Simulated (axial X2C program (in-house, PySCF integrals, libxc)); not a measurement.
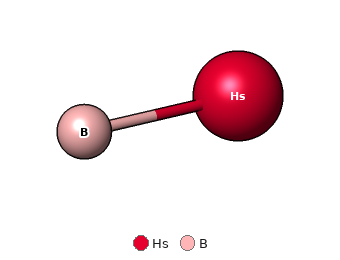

Figure 1. The molecule at the reference distance of 1.916 Å.

Run report: HsB⁺, relativistic diatomic calculation

System: HsB⁺, single determinant with Ω = 1 (not the lowest found).
Method: PBE0, two-component X2C with atomic mean-field Coulomb and Gaunt terms, Hs dyall-cv3z, B dyall-v3z (cores contracted) (axial X2C program (in-house, PySCF integrals, libxc)).

## Input file
```
{"zs": [108, 5], "q": 1, "bas": ["dyall-cv3z", "dyall-v3z"], "levels": ["PBE0", "HF", "BLYP"], "cc": true, "r0": 2.19, "thr": -2.0, "nmax": 90, "npts": 10, "nst": 2, "ntry": 6}
```

The line is the task of a batch: nuclear charges, charge, bases, the levels to run, a first guess of the distance and further settings. This report covers PBE0 with spin-orbit coupling. The log is that of the reference distance 1.916 Å.

The run was one of a batch that the task file lists, launched with:
```bash
python <driver script> task.json out
```

## Log
```
two-component X2C + atomic mean field  PBE0
basis functions 263  fitting functions 1206  grid points 5076
iter        total energy     max residual
   1     -42800.840888424     1.37e+00
   2     -42800.848405154     7.82e-04
   3     -42800.848405168     3.94e-04
   4     -42800.848404936     3.98e-04
   5     -42800.848406875     5.02e-05
   6     -42800.848406888     7.95e-06
   7     -42800.848406890     4.54e-06
converged
one-electron -57862.13486136  Coulomb 15638.90386234  exact exchange -164.61659328  xc functional -507.56328025  nuclear repulsion 149.14180266  atomic mean-field constant -54.57933700
```

## The points of the curve

| R (Å) | E (hartree) | dipole (D; origin at the first atom, positive when the second is positive) | highest filled (eV) | lowest empty (eV) |
| --- | --- | --- | --- | --- |
| 1.801 | −42800.843968 | 0.52 | −13.87 | −10.64 |
| 1.859 | −42800.848124 | 0.77 | −13.86 | −10.55 |
| 1.916 | −42800.848407 | 1.03 | −13.68 | −10.47 |
| 1.983 | −42800.845060 | 1.35 | −13.48 | −10.37 |
| 2.050 | −42800.838967 | 1.67 | −13.29 | −10.29 |

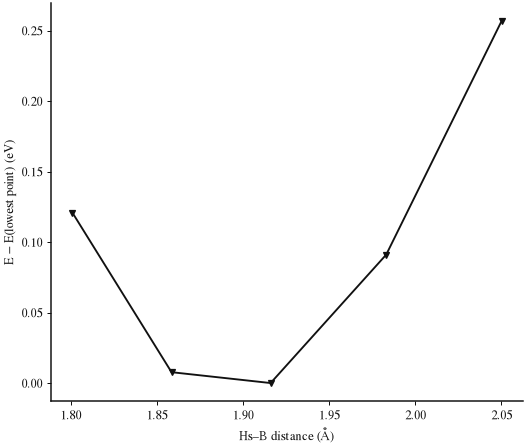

Figure 2. Energy at 5 bond lengths, for one set of occupations held fixed; the line joins the points. A polynomial of degree 3 through 5 points gives rₑ = 1.891 Å, ωₑ = 835.0 cm⁻¹ and Bₑ = 0.4456 cm⁻¹. The minimum lies 3.32 eV below Hs⁺ + B, each computed as one determinant at the same level.

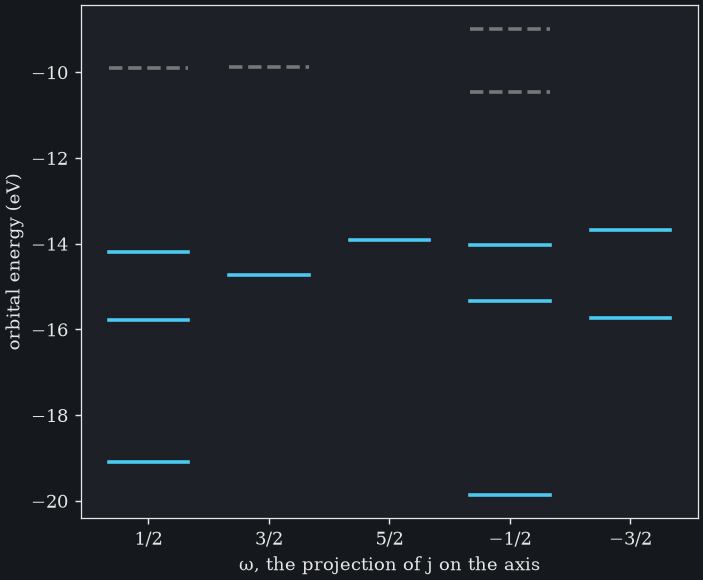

Figure 3. Orbital energies near the frontier at 1.92 Å, filled (solid) and empty (dashed). The highest filled spinor (−3/2; 66 % Hs d, 29 % B p) lies at −13.68 eV, the lowest empty one (−1/2; 48 % Hs d, 36 % Hs s) at −10.47 eV.

## Key numbers

| quantity | value |
| --- | --- |
| outcome | converged |
| bond length rₑ | 1.891 Å |
| ωₑ | 835.0 cm⁻¹ |
| energy at the minimum | −42800.84869 hartree |
| depth below the fragments | 3.32 eV |
| hardware | 1 thread of Arm Neoverse V1, 24 GiB of memory available, shared host |
| wall time | 9.1 s |

## Remarks

To bear in mind: 5 of the 10 points asked for were kept.
